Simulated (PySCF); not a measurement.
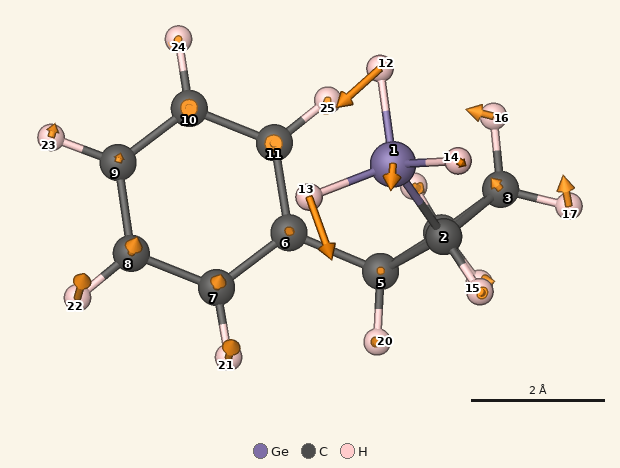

This is a relaxation of C10H14Ge. The starting structure is drawn; orange arrows show the displacements, at their true length. The two geometries are superimposed by the best rigid fit.

Style: ball-and-stick. Shown from a free direction.

The start comes from GFN2-xTB. Its atoms were then displaced at random by about 0.01 Å.

Method: PBE0-D3(BJ)/def2-SVP geometry optimisation, gas phase in PySCF 2.14.0, density-fitted response routines. 

Atoms of which element are displaced furthest, and by how much?

Hydrogen: up to 1.08 Å, against 0.46 Å for germanium.

What happened in the run?

The atom that moves furthest after the best rigid fit is an H atom (1.08 Å). By element the largest moves are H 1.08 Å, Ge 0.46 Å, C 0.44 Å. Near-neighbour distances that change, for instance: Ge–H 1.478 → 1.541 Å, C–C 1.577 → 1.538 Å, C–H 1.063 → 1.100 Å, Ge–H 1.511 → 1.539 Å. Among the angles between lasting bonds that change: C–Ge–H 115.7° → 110.9°, H–Ge–H 104.2° → 108.6°, C–C–H 114.1° → 118.2°. Among other motions, torsion angles change about C–C by about 20°. Over 16 geometry steps the energy falls by 6.36 kcal/mol.

Cost: the PBE0-D3(BJ)/def2-SVP geometry optimisation behind this (25 atoms in its input) took 15 min on 2 threads of AMD EPYC, with a peak memory of 1.5 GiB. The host was shared with other jobs.
